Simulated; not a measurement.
**H$_{6}$OSi$_{2}$···H$_{2}$O: density, localisation and related maps**

```xyz
12

Si    0.0539   -0.3852   -0.5274
O     0.4895    0.3409    2.6834
H    -0.4008    0.3869    2.9973
H     1.2627    0.4526   -0.4581
H    -1.1406    0.3792   -0.1199
H    -0.1321   -0.8548   -1.9218
O     0.2234   -1.7097    0.4540
Si    0.2842   -3.3525    0.5702
H     1.3197   -3.8963   -0.3353
H     0.6151   -3.7022    1.9669
H    -1.0268   -3.9386    0.2134
H     0.5941   -0.5453    2.3681
```

The calculation used RHF/def2-SVP.

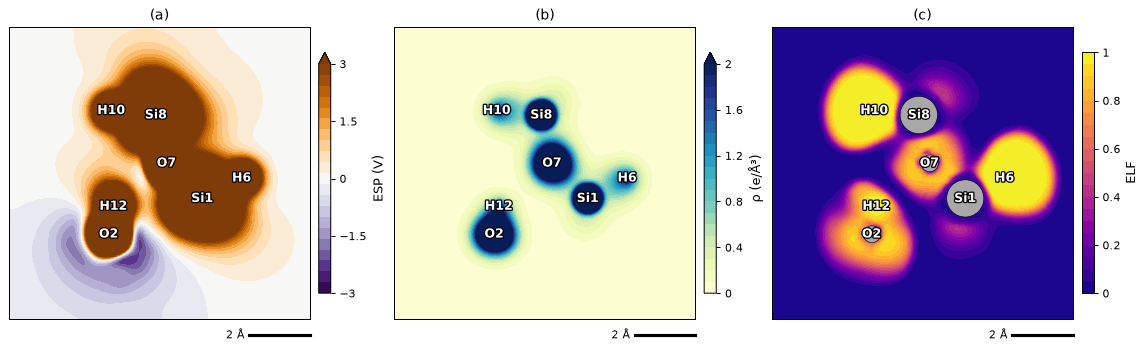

Figure 1. (a) molecular electrostatic potential; (b) total electron density; (c) electron localisation function on the plane of atoms H6, Si1 and O7. Grey discs cover the atomic cores in the ELF map.

Question: Read the bonding off the picture.

Answer:
- Atoms in the plane: Si, O and H.
- O7···H12 (2.27 Å): the density falls to about 0.09 e/Å³ on the way; the ELF dips to about 0.05 between them (a closed-shell contact with the geometry of a hydrogen bond).
- Si–O (1.65 Å): ρ is about 1.1 e/Å³ halfway; the ELF peaks at about 0.85 between the atoms: a shared but strongly polarised pair.
- O–H (0.95 Å): ρ is about 3.9 e/Å³ halfway; the ELF climbs to about 1 towards the hydrogen, as it does in any bond to H (an ordinary covalent bond to hydrogen).
- Si–H (1.48 Å): the density is about 0.79 e/Å³ at the midpoint; the ELF climbs to about 1 towards the hydrogen.
- The ELF also peaks beside O2 and O7, away from the bonds: lone-pair regions.
- Outside the dense part of the complex the potential is most negative (−2.3 V) near O2.

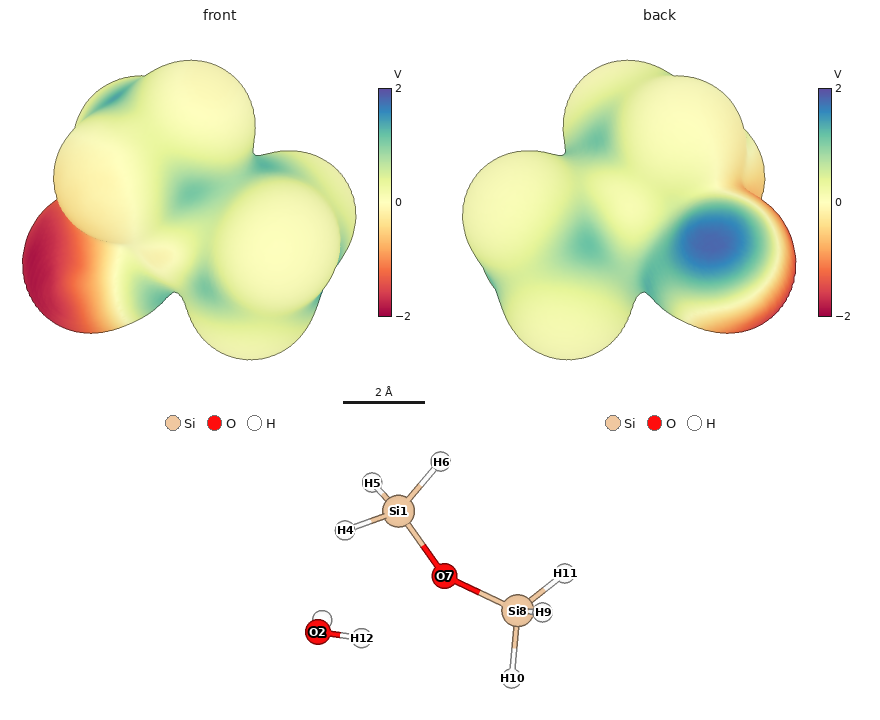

Figure 2. The molecular electrostatic potential painted on the density surface at 0.001 e/bohr³, seen from the front and from behind; red is negative and blue positive. The bare structure is drawn below in the same view.

Question: Which sites attract a positive test charge, and which a negative one?

Answer: A positive charge is drawn to the negative regions and a negative charge to the positive ones. The most negative region (about −1.8 V) lies over O2, the most positive (about +1.8 V) over H3. O2 is a likely acceptor of a hydrogen bond.

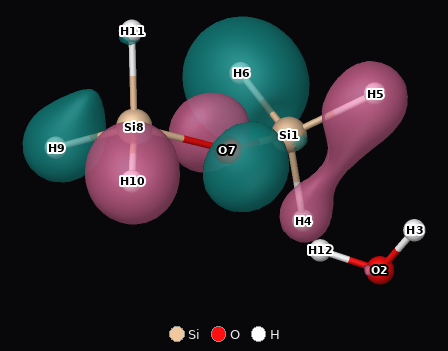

Figure 3. The HOMO−1 at ±0.15 Å⁻³ᐟ² (teal and pink are the two phases), seen at an oblique angle.

Question: What is the character of this orbital?

Answer: By Hirshfeld shares it lies mainly on H6 (about 20 %), Si1 (about 20 %), O7 (about 20 %), Si8 (about 10 %) and H10 (about 10 %). Its energy is −12.48 eV.

Time and hardware: the run behind this (12 atoms in its input) needed 12 s of wall time on 2 threads of Arm Neoverse V1, with a peak memory of 0.2 GiB. Launch command: `dft run input.yaml --threads 2 --pin off --max-ram 3072MiB --backend cpu --events-out ev --progress --plain --runs-dir out`. The host was shared, and the program was a development build.
